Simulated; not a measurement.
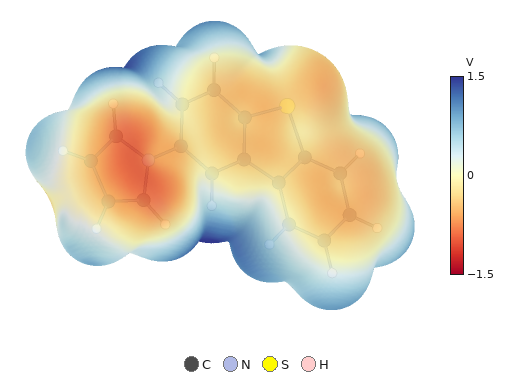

The picture shows: C16H11NS (SMILES c1ccc2c(c1)sc1ccc(-n3cccc3)cc12). The molecular electrostatic potential painted on the density surface at 0.002 e/bohr³, seen at a tilt; the colour scale runs from red (negative) to blue (positive).

Geometry: r2SCAN-D4/def2-SVP.

The calculation used isolated molecule in a Gaussian basis; Kohn-Sham density functional theory, functional PBE0.

```xyz
29

C    -4.9333    0.7651    0.0000
C    -3.9567    1.7770    0.0000
C    -2.6024    1.4533    0.0000
C    -2.2067    0.1051    0.0000
C    -3.2067   -0.9017    0.0000
C    -4.5688   -0.5809    0.0000
C    -0.8993   -1.8764    0.0000
C     0.2897   -2.6105    0.0000
C     1.5052   -1.9335    0.0000
C     1.5575   -0.5209    0.0000
C     2.9926    1.5177    0.0000
C     4.3458    1.7776    0.0000
C     5.0186    0.5213    0.0000
C     4.0522   -0.4607    0.0000
C     0.3618    0.2068    0.0000
C    -0.8711   -0.4608    0.0000
N     2.8058    0.1451    0.0000
S    -2.5301   -2.5207    0.0000
H    -5.9934    1.0342    0.0000
H    -4.2645    2.8261    0.0000
H    -1.8471    2.2448    0.0000
H    -5.3287   -1.3668    0.0000
H     0.2759   -3.7034    0.0000
H     2.4242   -2.5191    0.0000
H     2.1542    2.2070    0.0000
H     4.7998    2.7677    0.0000
H     6.0942    0.3502    0.0000
H     4.1618   -1.5405    0.0000
H     0.3696    1.2969    0.0000
```

Describe the electrostatic potential map.

Answer. The most negative region (about −1.0 V) lies over the π face of C12 and C13, the most positive (about +1.4 V) over H24, H25, H28 and H29.

What dipole moment does the calculation give?

Answer. Its dipole moment is 0.95 D.

Timing: the run behind this (29 atoms in its input) needed 11 s (wall time) on 8 threads of Intel Xeon Platinum 8259CL (Skylake/Cascade Lake). Command: `dft run input.yaml --threads 8 --pin off --max-ram 20880MiB --events-out events.jsonl --progress --plain --runs-dir runs`. The host was shared, so the time is rough. The program was a development build.
